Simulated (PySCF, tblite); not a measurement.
# BH₆NSi− (doublet): changes of charge, EPR parameters, electronic excitations, NMR shifts

Wanted: changes of charge, EPR parameters, electronic excitations, NMR shifts for BH₆NSi− (doublet) (`[BH2-]N[SiH3]`).

Computed with tblite 0.8.0 and PySCF 2.14.0 and routines of our own; the level stands in each step. Atoms count from 0.

### 1 The starting structure

9 atoms, charge -1, multiplicity 2; geometry from: start built from the parent or by distance geometry.

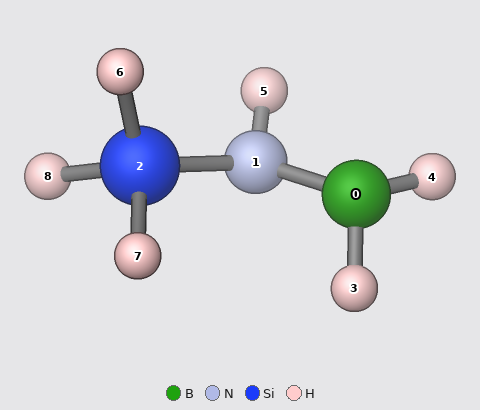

The starting geometry (boron green, nitrogen light blue, silicon blue, hydrogen pink).

### 2 Relaxing the molecule with GFN2-xTB

Job settings and geometry (Å):

```
{"job": {"kind": "relax", "xc": "GFN2-xTB", "basis": "xTB"}, "charge": -1, "multiplicity": 2}
B      1.438400    -0.548800    -0.232700
N      0.455000     0.436200     0.418100
Si    -1.224400     0.110400     0.076000
H      1.474300    -0.337800    -1.414400
H      2.533100    -0.356600     0.188900
H      0.639600     0.586200     1.441400
H     -1.852100    -0.901100     0.931200
H     -1.437300    -0.338300    -1.297900
H     -1.999500     1.361700     0.266200
```

Run with:

```console
$ OMP_NUM_THREADS=1 python redox_run.py task.json out
```

One launch serves the whole session: the jobs run in the order shown.

Standard output:

```text
step      E/eV     max force
  0    -246.62138    1.517
  1    -246.71198    0.924
  2    -246.79225    0.960
  3    -246.85174    1.162
  4    -246.98284    1.656
  5    -247.04045    0.675
  6    -247.09863    0.567
  7    -247.12786    0.774
  8    -247.17740    0.745
  9    -247.21351    0.603
 10    -247.23678    0.480
 11    -247.25763    0.407
 12    -247.26815    0.396
 13    -247.28087    0.433
 14    -247.29555    0.531
 15    -247.31073    0.449
 16    -247.32780    0.448
 17    -247.34647    0.540
 18    -247.36449    0.588
 19    -247.38219    0.423
 20    -247.39662    0.330
 21    -247.40469    0.257
 22    -247.41223    0.259
 23    -247.42272    0.292
 24    -247.43252    0.291
 25    -247.43964    0.321
 26    -247.44856    0.346
 27    -247.46012    0.345
 28    -247.46825    0.315
 29    -247.47371    0.268
 30    -247.47841    0.194
 31    -247.48195    0.145
 32    -247.48366    0.142
 33    -247.48601    0.131
 34    -247.48787    0.146
 35    -247.48950    0.135
 36    -247.49057    0.084
 37    -247.49125    0.072
 38    -247.49176    0.068
 39    -247.49227    0.064
 40    -247.49261    0.079
 41    -247.49289    0.064
 42    -247.49313    0.046
 43    -247.49331    0.037
 44    -247.49346    0.037
 45    -247.49359    0.034
 46    -247.49373    0.030
 47    -247.49383    0.025
 48    -247.49388    0.021
 49    -247.49393    0.021
 50    -247.49399    0.025
 51    -247.49407    0.027
 52    -247.49412    0.018
 53    -247.49414    0.008
```

Along the way: (not every step is listed)

| step | energy from step 0 (eV) | largest force (eV/Å) |
| --- | --- | --- |
| 0 | 0.0000 | 1.5170 |
| 1 | -0.0906 | 0.9238 |
| 2 | -0.1709 | 0.9605 |
| 3 | -0.2304 | 1.1623 |
| 4 | -0.3615 | 1.6557 |
| 5 | -0.4191 | 0.6755 |
| 6 | -0.4773 | 0.5668 |
| 7 | -0.5065 | 0.7744 |
| 8 | -0.5560 | 0.7448 |
| 12 | -0.6468 | 0.3962 |
| 16 | -0.7064 | 0.4479 |
| 20 | -0.7752 | 0.3298 |
| 24 | -0.8111 | 0.2914 |
| 28 | -0.8469 | 0.3147 |
| 32 | -0.8623 | 0.1416 |
| 36 | -0.8692 | 0.0844 |
| 40 | -0.8712 | 0.0789 |
| 44 | -0.8721 | 0.0373 |
| 48 | -0.8725 | 0.0214 |
| 49 | -0.8726 | 0.0209 |
| 50 | -0.8726 | 0.0255 |
| 51 | -0.8727 | 0.0274 |
| 52 | -0.8727 | 0.0183 |
| 53 | -0.8728 | 0.0083 |

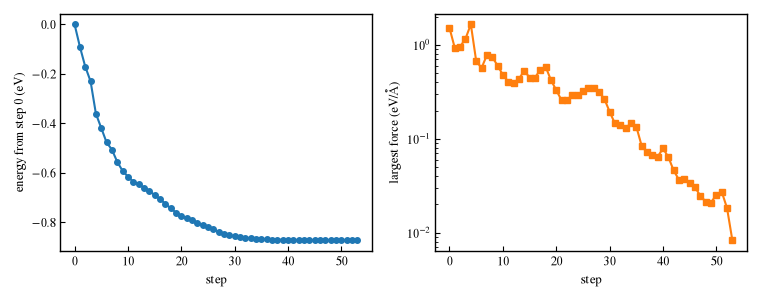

Energy and force, step by step.

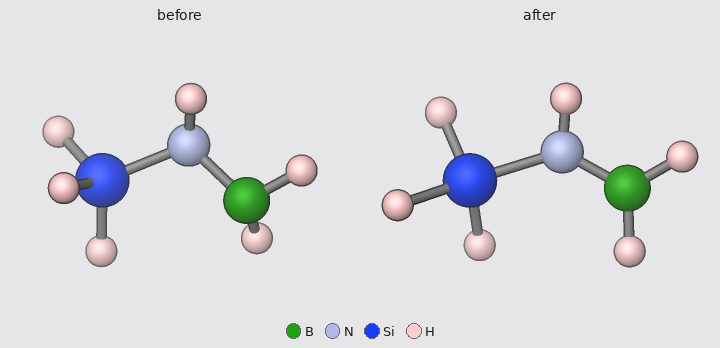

The geometry before (left) and after (right).

Close pairs (by a distance rule), those that changed most:

| bond | before (Å) | after (Å) | change (Å) |
| --- | --- | --- | --- |
| B0–N1 | 1.537 | 1.393 | -0.144 |
| Si2–H6 | 1.466 | 1.569 | +0.103 |
| N1–Si2 | 1.745 | 1.801 | +0.056 |
| N1–H5 | 1.051 | 1.015 | -0.035 |
| Si2–H7 | 1.461 | 1.484 | +0.023 |
| B0–H4 | 1.189 | 1.202 | +0.014 |
| B0–H3 | 1.201 | 1.190 | -0.011 |
| Si2–H8 | 1.484 | 1.495 | +0.011 |

The end geometry stands in the next job.

### 3 Infrared spectrum with GFN2-xTB

Job settings and geometry (Å):

```
{"job": {"kind": "ir", "xc": "GFN2-xTB", "basis": "xTB"}, "charge": -1, "multiplicity": 2}
B      1.606826    -0.221595    -0.292813
N      0.474448     0.297775     0.330215
Si    -1.284273    -0.072795     0.214423
H      1.503625    -0.907476    -1.259495
H      2.704165    -0.007821     0.149857
H      0.672064     0.821712     1.177012
H     -2.619543    -0.842100     0.509847
H     -1.305101    -0.284463    -1.254575
H     -1.725088     1.228751     0.802408
```

Standard output:

```text
mode    cm-1     km/mol
  1     173.8     12.93
  2     271.1      5.41
  3     292.9     88.90
  4     408.3    115.63
  5     462.3     29.52
  6     548.9     84.04
  7     607.5     66.89
  8     726.1    134.30
  9     759.3     34.12
 10     906.0    139.70
 11     918.6    774.81
 12    1042.9     47.15
 13    1133.3    229.81
 14    1247.4    182.34
 15    1288.0    289.24
 16    1298.9    380.93
 17    1910.1    479.84
 18    2000.7    339.81
 19    2293.4    615.23
 20    2427.4    377.27
 21    3341.6     55.83
ZPE 143.901  H(298)-E 161.113  G(298)-E 71.236 kJ/mol  S 301.45 J/(mol K)
```

Which atoms move in the most intense modes:

| cm⁻¹ | km/mol | atoms |
| --- | --- | --- |
| 919 | 774.8 | H8 37 %, H7 35 %, H6 19 % |
| 1133 | 229.8 | H4 34 %, H3 30 %, N1 23 % |
| 1288 | 289.2 | H5 30 %, H6 22 %, N1 16 %, B0 16 % |
| 1299 | 380.9 | H6 53 %, B0 19 %, N1 11 % |
| 1910 | 479.8 | H8 95 % |
| 2001 | 339.8 | H7 95 % |
| 2293 | 615.2 | H4 89 % |
| 2427 | 377.3 | H3 90 % |

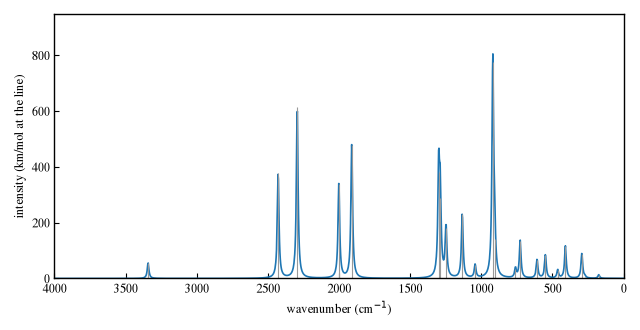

The infrared spectrum from these modes, unscaled. Lines are broadened to a width of 14 cm⁻¹ (Lorentzian).

### 4 Optimising the geometry at PBE0-D3(BJ)/ma-def2-SVP

Settings changed since step 3:

```diff
@@ -1,2 +1,2 @@
-{"job": {"kind": "ir", "xc": "GFN2-xTB", "basis": "xTB"}, "charge": -1, "multiplicity": 2}
+{"job": {"xc": "PBE0", "basis": "ma-def2-SVP", "d3": "d3bj", "grid": 1, "kind": "geom"}, "charge": -1, "multiplicity": 2}
 B      1.606826    -0.221595    -0.292813
```

Standard output:

```text
step   0  E = -372.32445619  max force = 0.020304
step   1  E = -372.32903997  max force = 0.003512
step   2  E = -372.32975915  max force = 0.002883
step   3  E = -372.32988145  max force = 0.001029
step   4  E = -372.32996208  max force = 0.001880
step   5  E = -372.33000917  max force = 0.001017
step   6  E = -372.33002011  max force = 0.000345
optimisation converged
```

Run time: 41 s. Hardware: 1 thread of AMD EPYC, shared host; peak memory 0.36 GiB.

Along the way:

| step | energy from step 0 (eV) | largest force component (eV/Å) |
| --- | --- | --- |
| 0 | 0.0000 | 1.0441 |
| 1 | -0.1247 | 0.1806 |
| 2 | -0.1443 | 0.1482 |
| 3 | -0.1476 | 0.0529 |
| 4 | -0.1498 | 0.0967 |
| 5 | -0.1511 | 0.0523 |
| 6 | -0.1514 | 0.0177 |

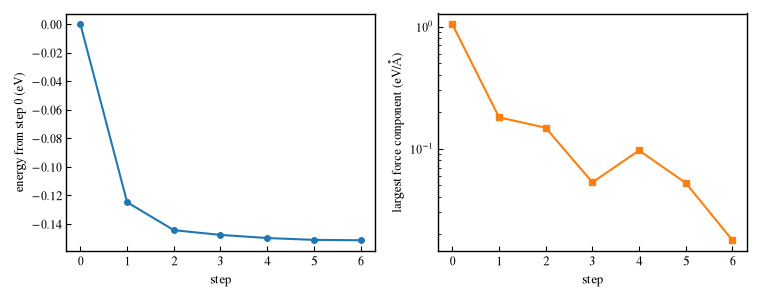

Energy and largest force along the relaxation.

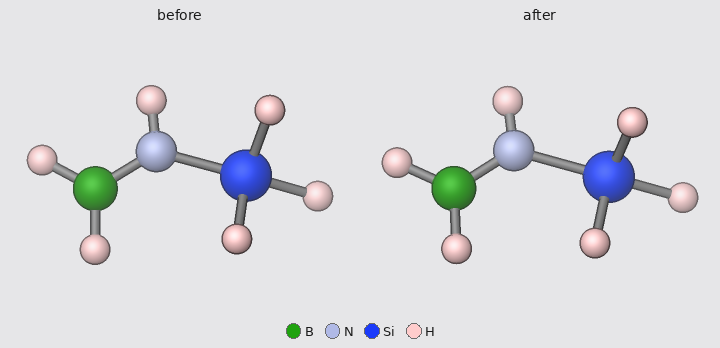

The geometry before (left) and after (right).

Close pairs (by a distance rule), those that changed most:

| bond | before (Å) | after (Å) | change (Å) |
| --- | --- | --- | --- |
| N1–Si2 | 1.801 | 1.915 | +0.114 |
| Si2–H7 | 1.484 | 1.516 | +0.032 |
| B0–H3 | 1.190 | 1.221 | +0.032 |
| B0–H4 | 1.202 | 1.228 | +0.026 |
| Si2–H8 | 1.495 | 1.520 | +0.025 |
| Si2–H6 | 1.569 | 1.585 | +0.016 |
| B0–N1 | 1.393 | 1.387 | -0.006 |
| N1–H5 | 1.015 | 1.019 | +0.004 |

The final coordinates are the input of the step that follows.

| at the end point | value |
| --- | --- |
| point group (found at 0.08 Å tolerance) | C1 |
| rotational constants (GHz, main isotopes) | 37.820, 4.733, 4.351 |
| ⟨S²⟩ | 0.754 |

### 5 Harmonic vibrations (BH6NSi− (doublet)): PBE0-D3(BJ)/ma-def2-SVP

Job settings and geometry (Å):

```
{"job": {"xc": "PBE0", "basis": "ma-def2-SVP", "d3": "d3bj", "grid": 2, "kind": "hessian"}, "charge": -1, "multiplicity": 2}
B      1.611993    -0.094722    -0.342936
N      0.537487     0.225092     0.474341
Si    -1.331583    -0.167152     0.332277
H      1.427145    -0.623720    -1.428261
H      2.766795     0.133693     0.008304
H      0.768558     0.626482     1.382362
H     -2.718029    -0.891821     0.586082
H     -1.257566    -0.451992    -1.155039
H     -1.826085     1.256358     0.528551
```

Standard output:

```text
coarse grid: 7496 points
cycle   1  E = -372.2256056149  dE = -1.560e-01  |g| = 2.942e-01  |ddm| = 2.539e+00
cycle   2  E = -372.1688767321  dE =  5.673e-02  |g| = 4.745e-01  |ddm| = 3.333e+00
cycle   3  E = -372.2831397468  dE = -1.143e-01  |g| = 6.423e-02  |ddm| = 1.564e+00
cycle   4  E = -372.2853703400  dE = -2.231e-03  |g| = 1.759e-02  |ddm| = 1.259e-01
cycle   5  E = -372.2856071934  dE = -2.369e-04  |g| = 4.087e-03  |ddm| = 1.063e-01
cycle   6  E = -372.2856286052  dE = -2.141e-05  |g| = 1.424e-03  |ddm| = 4.374e-02
cycle   7  E = -372.2856335700  dE = -4.965e-06  |g| = 6.416e-04  |ddm| = 1.904e-02
final grid: 66360 points
cycle   8  E = -372.3300083446  dE = -9.861e-06  |g| = 3.681e-03  |ddm| = 3.354e-02
cycle   9  E = -372.3299953317  dE =  1.301e-05  |g| = 6.521e-03  |ddm| = 2.585e-02
cycle  10  E = -372.3300151603  dE = -1.983e-05  |g| = 3.500e-04  |ddm| = 1.262e-02
cycle  11  E = -372.3300152757  dE = -1.154e-07  |g| = 1.369e-04  |ddm| = 1.287e-03
cycle  12  E = -372.3300153214  dE = -4.563e-08  |g| = 5.741e-05  |ddm| = 1.064e-03
cycle  13  E = -372.3300153360  dE = -1.466e-08  |g| = 2.659e-05  |ddm| = 7.641e-04
cycle  14  E = -372.3300153380  dE = -1.971e-09  |g| = 9.052e-06  |ddm| = 4.747e-04
cycle  15  E = -372.3300153382  dE = -1.420e-10  |g| = 2.341e-06  |ddm| = 8.234e-05
cycle  16  E = -372.3300153382  dE = -1.819e-11  |g| = 8.745e-07  |ddm| = 4.119e-05
converged SCF energy = -372.3300153382

mode    cm-1
  1     136.1
  2     247.1
  3     293.6
  4     401.5
  5     499.3
  6     576.8
  7     763.3
  8     830.6
  9     897.9
 10     951.0
 11     981.1
 12    1028.6
 13    1138.3
 14    1205.2
 15    1387.1
 16    1663.7
 17    2071.6
 18    2095.3
 19    2442.7
 20    2521.7
 21    3564.5
ZPE 153.702  H(298)-E 170.635  G(298)-E 80.586 kJ/mol  S 302.03 J/(mol K)
```

Wall time 3.8 min (1 thread of AMD EPYC, shared host); peak memory 1.5 GiB.

Zero-point energy 153.70 kJ/mol (xTB gave 143.90).

### 6 Single point (BH₆NSi− (doublet)): B3LYP-D3(BJ)/ma-def2-TZVP

Geometry: PBE0-D3(BJ)/ma-def2-SVP.

Settings changed since step 5:

```diff
@@ -1,2 +1,2 @@
-{"job": {"xc": "PBE0", "basis": "ma-def2-SVP", "d3": "d3bj", "grid": 2, "kind": "hessian"}, "charge": -1, "multiplicity": 2}
+{"job": {"kind": "sp", "xc": "B3LYP", "basis": "ma-def2-TZVP", "d3": "d3bj", "grid": 2}, "charge": -1, "multiplicity": 2}
 B      1.611993    -0.094722    -0.342936
```

Standard output:

```text
coarse grid: 7496 points
cycle   1  E = -372.7194159895  dE = -1.395e-01  |g| = 3.596e-01  |ddm| = 1.813e+00
cycle   2  E = -372.5679285629  dE =  1.515e-01  |g| = 6.681e-01  |ddm| = 8.063e+00
cycle   3  E = -372.7945113565  dE = -2.266e-01  |g| = 8.758e-02  |ddm| = 5.835e+00
cycle   4  E = -372.7981832411  dE = -3.672e-03  |g| = 2.944e-02  |ddm| = 1.538e-01
cycle   5  E = -372.7987221259  dE = -5.389e-04  |g| = 6.056e-03  |ddm| = 1.270e-01
cycle   6  E = -372.7987532567  dE = -3.113e-05  |g| = 1.853e-03  |ddm| = 5.187e-02
cycle   7  E = -372.7987573228  dE = -4.066e-06  |g| = 7.481e-04  |ddm| = 1.109e-02
final grid: 66360 points
cycle   8  E = -372.7938290822  dE = -2.191e-05  |g| = 3.275e-03  |ddm| = 3.042e-01
cycle   9  E = -372.7938152194  dE =  1.386e-05  |g| = 6.496e-03  |ddm| = 4.476e-02
cycle  10  E = -372.7938344942  dE = -1.927e-05  |g| = 2.549e-04  |ddm| = 3.194e-02
cycle  11  E = -372.7938345716  dE = -7.735e-08  |g| = 1.624e-04  |ddm| = 1.526e-02
cycle  12  E = -372.7938346058  dE = -3.420e-08  |g| = 5.630e-05  |ddm| = 5.542e-03
cycle  13  E = -372.7938346172  dE = -1.138e-08  |g| = 2.409e-05  |ddm| = 5.743e-03
cycle  14  E = -372.7938346183  dE = -1.157e-09  |g| = 1.232e-05  |ddm| = 8.328e-04
converged SCF energy = -372.7938346183
```

It took 11 s on 1 thread of AMD EPYC, shared host; peak memory 0.56 GiB.

### 7 Single point (BH6NSi): B3LYP-D3(BJ)/ma-def2-TZVP

Geometry: PBE0-D3(BJ)/ma-def2-SVP, that of another charge or spin state.

Settings changed since step 6:

```diff
@@ -1,2 +1,2 @@
-{"job": {"kind": "sp", "xc": "B3LYP", "basis": "ma-def2-TZVP", "d3": "d3bj", "grid": 2}, "charge": -1, "multiplicity": 2}
+{"job": {"kind": "sp", "xc": "B3LYP", "basis": "ma-def2-TZVP", "d3": "d3bj", "grid": 2}, "charge": 0, "multiplicity": 1}
 B      1.611993    -0.094722    -0.342936
```

Standard output:

```text
coarse grid: 7496 points
cycle   1  E = -372.7234735908  dE = -1.436e-01  |g| = 4.435e-01  |ddm| = 2.053e+00
cycle   2  E = -372.6392338471  dE =  8.424e-02  |g| = 7.422e-01  |ddm| = 8.760e-01
cycle   3  E = -372.7710275338  dE = -1.318e-01  |g| = 1.038e-01  |ddm| = 5.592e-01
cycle   4  E = -372.7735497312  dE = -2.522e-03  |g| = 3.008e-02  |ddm| = 8.929e-02
cycle   5  E = -372.7737959537  dE = -2.462e-04  |g| = 5.685e-03  |ddm| = 3.042e-02
cycle   6  E = -372.7738071661  dE = -1.121e-05  |g| = 8.457e-04  |ddm| = 6.442e-03
cycle   7  E = -372.7738073859  dE = -2.198e-07  |g| = 1.180e-04  |ddm| = 1.151e-03
final grid: 66360 points
cycle   8  E = -372.7688283978  dE = -1.792e-05  |g| = 3.866e-03  |ddm| = 3.172e-02
cycle   9  E = -372.7688207509  dE =  7.647e-06  |g| = 7.055e-03  |ddm| = 5.049e-03
cycle  10  E = -372.7688313325  dE = -1.058e-05  |g| = 2.913e-04  |ddm| = 3.547e-03
cycle  11  E = -372.7688313532  dE = -2.067e-08  |g| = 4.772e-05  |ddm| = 2.831e-04
cycle  12  E = -372.7688313539  dE = -7.718e-10  |g| = 1.881e-05  |ddm| = 8.762e-05
converged SCF energy = -372.7688313539
```

Run time: 5.5 s. Hardware: 1 thread of AMD EPYC, shared host; peak memory 0.55 GiB.

### 8 Relaxing the molecule with GFN2-xTB

This step treats BH₆NSi, `BN[SiH3]`.

Job settings and geometry (Å):

```
{"job": {"kind": "relax", "xc": "GFN2-xTB", "basis": "xTB"}, "charge": 0, "multiplicity": 1}
B      1.628200    -0.100800    -0.348200
N      0.526800     0.233700     0.451300
Si    -1.314100    -0.174800     0.335500
H      1.424700    -0.609100    -1.448900
H      2.763600     0.129900     0.019600
H      0.757600     0.624800     1.373600
H     -2.717600    -0.886000     0.575100
H     -1.246100    -0.443000    -1.150000
H     -1.817100     1.249500     0.527300
```

Standard output:

```text
step      E/eV     max force
  0    -243.44558    2.957
  1    -243.67396    2.026
  2    -243.96129    1.695
  3    -244.07462    1.328
  4    -244.36198    1.121
  5    -244.41532    0.695
  6    -244.48893    0.664
  7    -244.53764    0.604
  8    -244.58255    0.645
  9    -244.61339    0.523
 10    -244.65233    0.550
 11    -244.67640    0.474
 12    -244.69954    0.408
 13    -244.71390    0.346
 14    -244.72508    0.256
 15    -244.73458    0.269
 16    -244.74125    0.306
 17    -244.74656    0.265
 18    -244.75036    0.162
 19    -244.75294    0.169
 20    -244.75491    0.169
 21    -244.75633    0.114
 22    -244.75729    0.105
 23    -244.75799    0.096
 24    -244.75863    0.076
 25    -244.75937    0.095
 26    -244.76037    0.102
 27    -244.76163    0.128
 28    -244.76280    0.114
 29    -244.76351    0.064
 30    -244.76387    0.063
 31    -244.76422    0.066
 32    -244.76467    0.065
 33    -244.76501    0.042
 34    -244.76516    0.028
 35    -244.76522    0.028
 36    -244.76529    0.027
 37    -244.76537    0.033
 38    -244.76543    0.021
 39    -244.76545    0.009
```

Along the way: (not every step is listed)

| step | energy from step 0 (eV) | largest force (eV/Å) |
| --- | --- | --- |
| 0 | 0.0000 | 2.9572 |
| 1 | -0.2284 | 2.0260 |
| 2 | -0.5157 | 1.6952 |
| 3 | -0.6290 | 1.3281 |
| 4 | -0.9164 | 1.1213 |
| 5 | -0.9697 | 0.6952 |
| 6 | -1.0434 | 0.6642 |
| 7 | -1.0921 | 0.6045 |
| 8 | -1.1370 | 0.6446 |
| 10 | -1.2067 | 0.5496 |
| 12 | -1.2540 | 0.4079 |
| 14 | -1.2795 | 0.2562 |
| 16 | -1.2957 | 0.3064 |
| 18 | -1.3048 | 0.1624 |
| 20 | -1.3093 | 0.1694 |
| 22 | -1.3117 | 0.1049 |
| 24 | -1.3131 | 0.0762 |
| 26 | -1.3148 | 0.1023 |
| 28 | -1.3172 | 0.1142 |
| 30 | -1.3183 | 0.0626 |
| 32 | -1.3191 | 0.0649 |
| 34 | -1.3196 | 0.0281 |
| 35 | -1.3196 | 0.0278 |
| 36 | -1.3197 | 0.0272 |
| 37 | -1.3198 | 0.0329 |
| 38 | -1.3199 | 0.0210 |
| 39 | -1.3199 | 0.0087 |

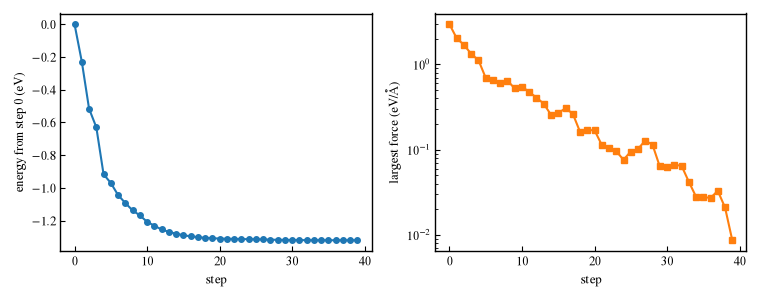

Energy and force, step by step.

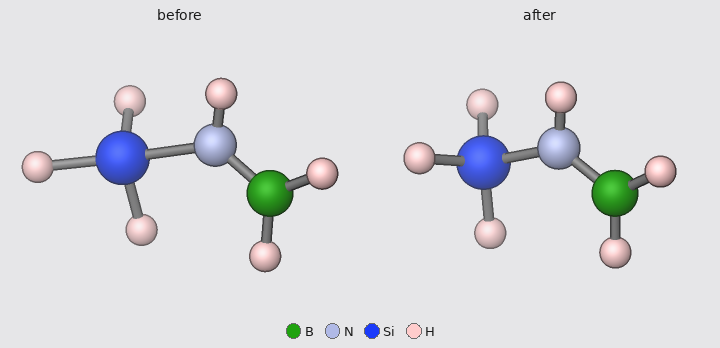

The geometry before (left) and after (right).

Close pairs (by a distance rule), those that changed most:

| bond | before (Å) | after (Å) | change (Å) |
| --- | --- | --- | --- |
| N1–Si2 | 1.889 | 1.744 | -0.145 |
| Si2–H6 | 1.592 | 1.468 | -0.123 |
| B0–H3 | 1.229 | 1.170 | -0.059 |
| Si2–H8 | 1.523 | 1.468 | -0.055 |
| Si2–H7 | 1.511 | 1.457 | -0.054 |
| B0–H4 | 1.216 | 1.173 | -0.042 |
| N1–H5 | 1.028 | 1.011 | -0.017 |
| B0–N1 | 1.401 | 1.393 | -0.008 |

The final coordinates are the input of the step that follows.

### 9 Vibrational analysis with GFN2-xTB

Job settings and geometry (Å):

```
{"job": {"kind": "ir", "xc": "GFN2-xTB", "basis": "xTB"}, "charge": 0, "multiplicity": 1}
B      1.536950    -0.157544    -0.300480
N      0.401776     0.153397     0.445518
Si    -1.297305     0.040158     0.067738
H      1.400649    -0.565765    -1.388962
H      2.600648    -0.005566     0.170652
H      0.573431     0.500340     1.379402
H     -1.885213    -0.991158     0.931526
H     -1.436429    -0.297811    -1.342964
H     -1.888671     1.348154     0.372891
```

Standard output:

```text
mode    cm-1     km/mol
  1      26.3      0.50
  2     289.5      2.33
  3     301.8      5.46
  4     568.7     53.42
  5     592.1     84.28
  6     732.8     22.50
  7     739.1     60.53
  8     766.7    189.25
  9     778.6    223.56
 10     806.3    405.55
 11     857.4    140.95
 12     931.2     87.85
 13    1159.7      4.76
 14    1239.9     13.87
 15    1371.6    368.55
 16    2214.8    431.18
 17    2229.5    219.43
 18    2313.0    251.32
 19    2602.6    177.36
 20    2640.7    190.22
 21    3421.8      4.19
ZPE 159.008  H(298)-E 175.964  G(298)-E 87.239 kJ/mol  S 297.59 J/(mol K)
```

Which atoms move in the most intense modes:

| cm⁻¹ | km/mol | atoms |
| --- | --- | --- |
| 767 | 189.2 | H7 59 %, H8 25 %, H6 11 % |
| 779 | 223.6 | H6 45 %, H8 31 %, H7 11 % |
| 806 | 405.6 | H8 35 %, H6 34 %, H7 15 %, Si2 13 % |
| 1372 | 368.6 | N1 44 %, B0 40 % |
| 2215 | 431.2 | H6 66 %, H8 30 % |
| 2230 | 219.4 | H8 66 %, H6 31 % |
| 2313 | 251.3 | H7 97 % |
| 2641 | 190.2 | H3 79 %, H4 11 %, B0 10 % |

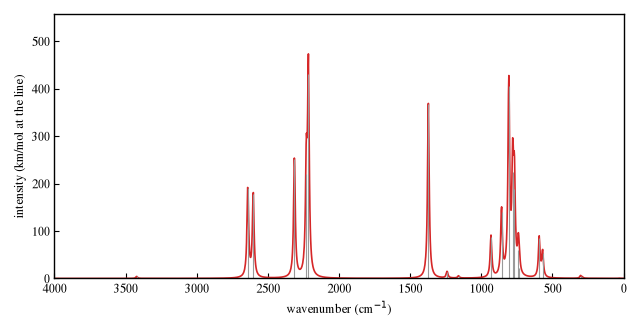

The infrared spectrum from these modes, unscaled. Lines are broadened to a width of 14 cm⁻¹ (Lorentzian).

(Part 1 of 4 ends here.)
